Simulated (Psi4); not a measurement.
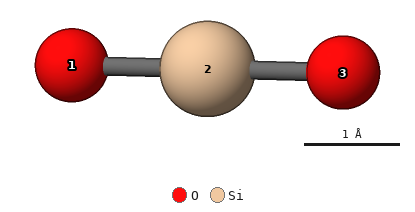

Figure 1. The starting structure (ball-and-stick view, seen at a tilt; atoms are numbered from 1 in the order of the input). Bond lengths as drawn: O–Si 1.51 Å.

**SiO₂: geometry relaxation (part 1 of 4)**

- system: SiO₂
- method: HF/cc-pVTZ, RHF (Psi4 1.11)

The geometry comes from this level: PBE0-D4/def2-TZVP.

What the program printed
```
-----------------------------------------

    			 OPTKING 3.0: for geometry optimizations

    			        with contributions from

    			-----------------------------------------

		 -- Optimization Parameters --
	GEOM_MAXITER                   =              50
	ALG_GEOM_MAXITER               =              50
	PRINT                          =               1
	OPT_TYPE                       =             MIN
	STEP_TYPE                      =             RFO
	PROGRAM                        =            PSI4
	STEEPEST_DESCENT_TYPE          =         OVERLAP
	CONJUGATE_GRADIENT_TYPE        =        FLETCHER
	OPT_COORDINATES                =        INTERNAL
	RFO_FOLLOW_ROOT                =           False
	RFO_ROOT                       =               0
	ACCEPT_SYMMETRY_BREAKING       =           False
	DYNAMIC_LVL                    =               0
	DYNAMIC_LVL_MAX                =               0
	IRC_STEP_SIZE                  =             0.2
	IRC_DIRECTION                  =         FORWARD
	IRC_POINTS                     =              20
	IRC_MODE                       =          NORMAL
	IRC_CONVERGENCE                =            -0.7
	INTRAFRAG_STEP_LIMIT           =             0.5
	INTRAFRAG_STEP_LIMIT_MIN       =           0.001
	INTRAFRAG_STEP_LIMIT_MAX       =             1.0
	INTERFRAG_STEP_LIMIT           =             0.5
	INTERFRAG_STEP_LIMIT_MIN       =           0.001
	INTERFRAG_STEP_LIMIT_MAX       =             1.0
	ENSURE_BT_CONVERGENCE          =           False
	SIMPLE_STEP_SCALING            =           False
	CONSECUTIVE_BACKSTEPS          =               0
	RFO_NORMALIZATION_MAX          =             100
	RSRFO_ALPHA_MAX                =     100000000.0
	PRINT_TRAJECTORY_XYZ_FILE      =           False
	WRITE_TRAJECTORY               =           False
	FROZEN_DISTANCE                =
	FROZEN_BEND                    =
gradient() will perform analytic gradient computation.

   => Loading Basis Set <=

    Name: CC-PVTZ
    Role: ORBITAL
    Keyword: BASIS

         ---------------------------------------------------------
                                   SCF
                              RHF Reference
                        1 Threads,   1525 MiB Core
         ---------------------------------------------------------

  ==> Geometry <==

    Molecular point group: c1
    Full point group: C_inf_v

    Geometry (in Angstrom), charge = 0, multiplicity = 1:

       Center              X                  Y                   Z               Mass
    ------------   -----------------  -----------------  -----------------  -----------------
         O           -0.000005956041    -0.000000107806     1.505944328419    15.994914619570
         SI          -0.000005956041    -0.000000107806    -0.000000293803    27.976926534650
         O            0.000016373835     0.000000296371    -1.505943814524    15.994914619570

  Running in c1 symmetry.

  Rotational constants: A = ************  B =      0.23236  C =      0.23236 [cm^-1]
  Rotational constants: A = ************  B =   6966.06610  C =   6966.06610 [MHz]
  Nuclear repulsion =   89.956438948079580

  Charge       = 0
  Multiplicity = 1
  Electrons    = 30
  Nalpha       = 15
  Nbeta        = 15

  ==> Algorithm <==

  SCF Algorithm Type is PK.
  DIIS enabled.
  MOM disabled.
  Fractional occupation disabled.
  Guess Type is SAD.
  Energy threshold   = 1.00e-08
  Density threshold  = 1.00e-08
  Integral threshold = 1.00e-12

  ==> Primary Basis <==

  Basis Set: CC-PVTZ
    Blend: CC-PVTZ
    Number of shells: 32
    Number of basis functions: 94
    Number of Cartesian functions: 109
    Spherical Harmonics?: true
    Max angular momentum: 3

  ==> Integral Setup <==

  Using in-core PK algorithm.
   Calculation information:
      Number of atoms:                   3
      Number of AO shells:              32
      Number of primitives:            112
      Number of atomic orbitals:       109
      Number of basis functions:        94

      Integral cutoff                 1.00e-12
      Number of threads:                 1

  Performing in-core PK
  Using 19940690 doubles for integral storage.
  We computed 133531 shell quartets total.
  Whereas there are 139656 unique shell quartets.

  ==> DiskJK: Disk-Based J/K Matrices <==

    J tasked:                  Yes
    K tasked:                  Yes
    wK tasked:                  No
    Memory [MiB]:             1144
    Schwarz Cutoff:          1E-12

  Minimum eigenvalue in the overlap matrix is 2.9759498339E-03.
  Reciprocal condition number of the overlap matrix is 7.4879546525E-04.
    Using symmetric orthogonalization.

  ==> Pre-Iterations <==

  SCF Guess: Superposition of Atomic Densities via on-the-fly atomic UHF (no occupation information).

   -------------------------
    Irrep   Nso     Nmo
   -------------------------
     A         94      94
   -------------------------
    Total      94      94
   -------------------------

  ==> Iterations <==

                        Total Energy        Delta E     RMS |[F,P]|

   @RHF iter SAD:  -437.53759775030829   -4.37538e+02   0.00000e+00
   @RHF iter   1:  -438.49037872428119   -9.52781e-01   8.09637e-03 DIIS/ADIIS
   @RHF iter   2:  -438.53678408771134   -4.64054e-02   7.65176e-03 DIIS/ADIIS
   @RHF iter   3:  -438.71882630350086   -1.82042e-01   2.23410e-04 DIIS/ADIIS
 [-0.00000188 -0.00000003 -0.00000128]
 [ 0.00000118  0.00000002 -0.03297118]]
	   0.747411   0.000000   0.000000   0.000000
	   0.000000   0.747414   0.000000   0.000000
	   0.000000   0.000000   0.250000   0.000000
	   0.000000   0.000000   0.000000   0.250000

	         Geometry (au)                                       Gradient (au)
  -0.0000112553  -0.0000002037   2.8458223409		   0.0000006940   0.0000000126   0.0329724595
  -0.0000112553  -0.0000002037  -0.0000005552		  -0.0000018768  -0.0000000340  -0.0000012825
   0.0000309421   0.0000005601  -2.8458213698		   0.0000011829   0.0000000214  -0.0329711770

	        --- Internal Coordinate Step in ANG or DEG, aJ/ANG or AJ/DEG ---
	-------------------------------------------------------------------------------
	           Coordinate      Previous         Force          Change          New
	           ----------      --------        ------          ------        ------
	               R(1,2)       1.50594       -0.27165       -0.02325       1.48269
	               R(2,3)       1.50594       -0.27164       -0.02325       1.48269
	             L(1,2,3)     179.99915        0.00000        0.00045     179.99960
	             l(1,2,3)     180.00000        0.00000        0.00000     180.00000
	-------------------------------------------------------------------------------

	                            ===> Fragment 1 <==

	 Z (Atomic Numbers)          Masses                          Geom
	       8.000000            15.994915         -0.00001468 -0.00000027  2.80187779
	      14.000000            27.976927         -0.00000374 -0.00000007  0.00000008
	       8.000000            15.994915          0.00002686  0.00000049 -2.80187746

	 - Coordinate -           - BOHR/RAD -       - ANG/DEG -
	 R(1,2)           =         2.801878           1.482690
	 R(2,3)           =         2.801878           1.482690
	 L(1,2,3)         =         3.141586         179.999598
	 l(1,2,3)         =         3.141593         179.999993

	                                 ==> Convergence Check <==

	Measures of convergence in internal coordinates in au.

	Criteria marked as inactive (o), active & met (*), and active & unmet ( ).

	----------------------------------------------------------------------------------------------~
	   Step    Total Energy     Delta E     Max Force     RMS Force      Max Disp      RMS Disp   ~
	----------------------------------------------------------------------------------------------~
	  Convergence Criteria              o    1.50e-05 *    1.00e-05 *    6.00e-05 *    4.00e-05 *~
	----------------------------------------------------------------------------------------------~
	     1    -438.71910956   -4.39e+02 o    3.30e-02      2.33e-02      4.39e-02      3.11e-02    ~
	----------------------------------------------------------------------------------------------

 [-0.00000071 -0.00000000 -0.00000010]
 [ 0.00000036  0.00000000 -0.00248731]]

 	   0.720557  -0.026852   0.000011   0.000000
	  -0.026852   0.720563   0.000011   0.000000
	   0.000011   0.000011   0.250000  -0.000000
	   0.000000   0.000000  -0.000000   0.250000

	   0.720557  -0.026852   0.000011   0.000000
	  -0.026852   0.720563   0.000011   0.000000
	   0.000011   0.000011   0.250000  -0.000000
	   0.000000   0.000000  -0.000000   0.250000

	         Geometry (au)                                       Gradient (au)
  -0.0000052462   0.0000000000   2.8018776631		   0.0000003447  -0.0000000000   0.0024874108
  -0.0000052462   0.0000000000  -0.0000000442		  -0.0000007068  -0.0000000000  -0.0000000970
   0.0000144224  -0.0000000000  -2.8018775859		   0.0000003621   0.0000000000  -0.0024873138

	Current energy:      -438.7206992213
	Energy change for the previous step:
		Actual       :        -0.0015896570
		Projected    :        -0.0014489212

	        --- Internal Coordinate Step in ANG or DEG, aJ/ANG or AJ/DEG ---
	-------------------------------------------------------------------------------
	           Coordinate      Previous         Force          Change          New
	           ----------      --------        ------          ------        ------
	               R(1,2)       1.48269       -0.02049       -0.00190       1.48079
	               R(2,3)       1.48269       -0.02049       -0.00190       1.48079
	             L(1,2,3)     179.99960        0.00000        0.00024     179.99984
	             l(1,2,3)     180.00000        0.00000        0.00000     180.00000
	-------------------------------------------------------------------------------

	                            ===> Fragment 1 <==

	 Z (Atomic Numbers)          Masses                          Geom
	       8.000000            15.994915         -0.00000718 -0.00000000  2.79829212
	      14.000000            27.976927         -0.00000135  0.00000000  0.00000001
	       8.000000            15.994915          0.00001246 -0.00000000 -2.79829210

	 - Coordinate -           - BOHR/RAD -       - ANG/DEG -
	 R(1,2)           =         2.798292           1.480792
	 R(2,3)           =         2.798292           1.480792
	 L(1,2,3)         =         3.141590         179.999837
	 l(1,2,3)         =         3.141593         180.000000

	                                 ==> Convergence Check <==

	Measures of convergence in internal coordinates in au.

	Criteria marked as inactive (o), active & met (*), and active & unmet ( ).

	----------------------------------------------------------------------------------------------
	   Step    Total Energy     Delta E     Max Force     RMS Force      Max Disp      RMS Disp
	----------------------------------------------------------------------------------------------
	  Convergence Criteria              o    1.50e-05 *    1.00e-05 *    6.00e-05 *    4.00e-05 *
	----------------------------------------------------------------------------------------------
	     2    -438.72069922   -1.59e-03 o    2.49e-03      1.76e-03      3.59e-03      2.54e-03    ~
	----------------------------------------------------------------------------------------------

 [-0.00000028  0.00000000 -0.00000000]
 [ 0.00000014 -0.00000000  0.00019311]]

 	   0.722590  -0.024820   0.000015   0.000000
	  -0.024820   0.722595   0.000015   0.000000
	   0.000015   0.000015   0.250000  -0.000000
	   0.000000   0.000000  -0.000000   0.250000

	   0.722590  -0.024820   0.000015   0.000000
	  -0.024820   0.722595   0.000015   0.000000
	   0.000015   0.000015   0.250000  -0.000000
	   0.000000   0.000000  -0.000000   0.250000

	         Geometry (au)                                       Gradient (au)
  -0.0000021269  -0.0000000000   2.7982921136		   0.0000001404  -0.0000000000  -0.0001931074
  -0.0000021269   0.0000000003  -0.0000000024		  -0.0000002803   0.0000000000  -0.0000000034
   0.0000058471  -0.0000000005  -2.7982921094		   0.0000001399  -0.0000000000   0.0001931108

	Current energy:      -438.7207074653
	Energy change for the previous step:
		Actual       :        -0.0000082441
		Projected    :        -0.0000089185

	        --- Internal Coordinate Step in ANG or DEG, aJ/ANG or AJ/DEG ---
	-------------------------------------------------------------------------------
	           Coordinate      Previous         Force          Change          New
	           ----------      --------        ------          ------        ------
	               R(1,2)       1.48079        0.00159        0.00015       1.48094
	               R(2,3)       1.48079        0.00159        0.00015       1.48094
	             L(1,2,3)     179.99984        0.00000        0.00009     179.99992
	             l(1,2,3)     180.00000       -0.00000       -0.00000     180.00000
	-------------------------------------------------------------------------------

	                            ===> Fragment 1 <==

	 Z (Atomic Numbers)          Masses                          Geom
	       8.000000            15.994915         -0.00000285  0.00000000  2.79856886
	      14.000000            27.976927         -0.00000069  0.00000000 -0.00000000
	       8.000000            15.994915          0.00000513 -0.00000000 -2.79856886

	 - Coordinate -           - BOHR/RAD -       - ANG/DEG -
	 R(1,2)           =         2.798569           1.480939
	 R(2,3)           =         2.798569           1.480939
	 L(1,2,3)         =         3.141591         179.999925
	 l(1,2,3)         =         3.141593         180.000000

	                                 ==> Convergence Check <==

	Measures of convergence in internal coordinates in au.

	Criteria marked as inactive (o), active & met (*), and active & unmet ( ).

	----------------------------------------------------------------------------------------------
	   Step    Total Energy     Delta E     Max Force     RMS Force      Max Disp      RMS Disp
	----------------------------------------------------------------------------------------------
	  Convergence Criteria              o    1.50e-05 *    1.00e-05 *    6.00e-05 *    4.00e-05 *
	----------------------------------------------------------------------------------------------
	     3    -438.72070747   -8.24e-06 o    1.93e-04      1.37e-04      2.77e-04      1.96e-04    ~
	----------------------------------------------------------------------------------------------

 [-0.00000013 -0.00000000 -0.00000000]
 [ 0.00000006 -0.00000000 -0.00001485]]

 	   0.722432  -0.024977   0.000017   0.000000
	  -0.024977   0.722438   0.000017   0.000000
	   0.000017   0.000017   0.249998   0.000000
	   0.000000   0.000000   0.000000   0.250000

	   0.722432  -0.024977   0.000017   0.000000
	  -0.024977   0.722438   0.000017   0.000000
	   0.000017   0.000017   0.249998   0.000000
	   0.000000   0.000000   0.000000   0.250000

	         Geometry (au)                                       Gradient (au)
  -0.0000009782   0.0000000001   2.7985688638		   0.0000000645   0.0000000000   0.0000148512
  -0.0000009782   0.0000000001  -0.0000000017		  -0.0000001292  -0.0000000000  -0.0000000048
   0.0000026893  -0.0000000004  -2.7985688609		   0.0000000647  -0.0000000000  -0.0000148464

	Current energy:      -438.7207075147
	Energy change for the previous step:
		Actual       :        -0.0000000493
		Projected    :        -0.0000000534

	        --- Internal Coordinate Step in ANG or DEG, aJ/ANG or AJ/DEG ---
	-------------------------------------------------------------------------------
	           Coordinate      Previous         Force          Change          New
	           ----------      --------        ------          ------        ------
	               R(1,2)       1.48094       -0.00012       -0.00001       1.48093
	               R(2,3)       1.48094       -0.00012       -0.00001       1.48093
	             L(1,2,3)     179.99992        0.00000        0.00004     179.99997
	             l(1,2,3)     180.00000        0.00000        0.00000     180.00000
	-------------------------------------------------------------------------------

	                            ===> Fragment 1 <==

	 Z (Atomic Numbers)          Masses                          Geom
	       8.000000            15.994915         -0.00000132  0.00000000  2.79854757
	      14.000000            27.976927         -0.00000030  0.00000000  0.00000000
	       8.000000            15.994915          0.00000235 -0.00000000 -2.79854757
```

The Psi4 run behind this (3 atoms in its input) took 87 s of wall time on one thread of Intel Xeon Platinum 8259CL (Skylake/Cascade Lake). The host was shared with other jobs, which can slow a run.
